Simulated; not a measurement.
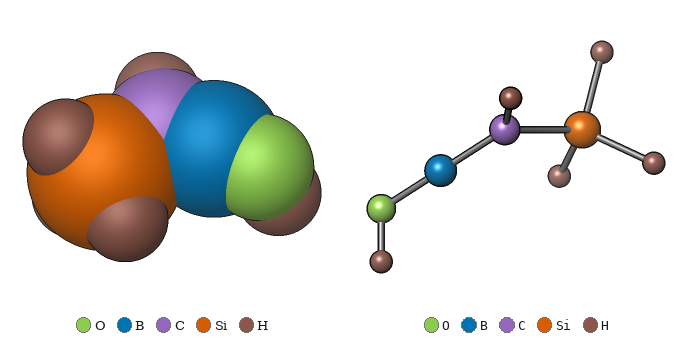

Simulated data, not a measurement (program: the program).

Two views of one molecule.

### What is the molecular formula?

CH5BOSi, 9 atoms: 1 carbon, 5 hydrogen, 1 boron, 1 oxygen and 1 silicon.

### How many bonds of each kind are drawn?

3 Si–H, 1 B–O, 1 C–B, 1 O–H, 1 C–Si, 1 C–H. Sticks follow a distance rule.

### Give the symmetry (Schoenflies symbol).

C1.

Timing: the run behind this (9 atoms in its input) took 41 s of wall time on 2 threads of Arm Neoverse V2. The host was shared with other jobs. The program was a development build.
